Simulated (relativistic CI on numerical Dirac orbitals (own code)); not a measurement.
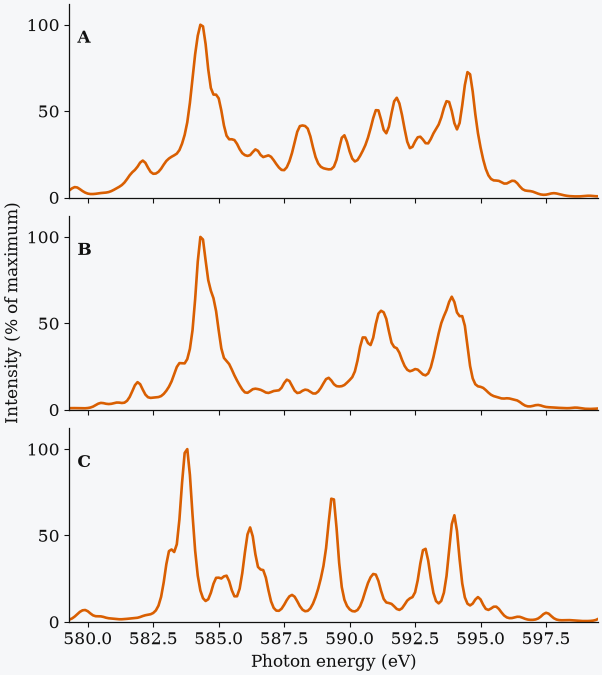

L₂,₃ X-ray absorption of Cr⁴⁺ (chromium, Z = 24), [Ar] 3d², in 3 environments. Multiplet model: relativistic Dirac–Coulomb–Breit theory, one configuration a step, Slater integrals scaled by 1, 300 K, Voigt broadening (Lorentzian 0.24 eV, Gaussian 0.3 eV full widths), computed with a radial Dirac CI code.

(1) no crystal field (free ion)
(2) a field of D3d symmetry with 10Dq = 14,500, Dσ = −380, Dτ = 0 cm⁻¹
(3) a field of Td symmetry with 10Dq = −12,400 cm⁻¹

Match the spectra to the environments.

Answer. A is (2), maxima at 582.1 eV (21), 584.3 eV (100), 586.4 eV (28), 586.9 eV (24), 588.2 eV (42), 589.8 eV (36), 591.0 eV (51), 591.8 eV (58), 592.7 eV (35), 593.7 eV (56), 594.5 eV (73) and 596.2 eV (10); B is (3), maxima at 581.9 eV (16), 584.3 eV (100), 586.4 eV (12), 587.6 eV (17), 588.3 eV (12), 589.2 eV (18), 590.5 eV (42), 591.2 eV (57), 592.5 eV (24) and 593.9 eV (65); C is (1), maxima at 583.2 eV (42), 583.8 eV (100), 585.3 eV (27), 586.2 eV (55), 587.8 eV (16), 589.3 eV (71), 590.9 eV (28), 592.9 eV (42), 594.0 eV (62), 594.9 eV (14) and 595.6 eV (9) (heights in % of each maximum). The ground-state spin is S = 1.00 in all.

Note: free-ion energies, so absolute edge positions are off by a few eV from solids.
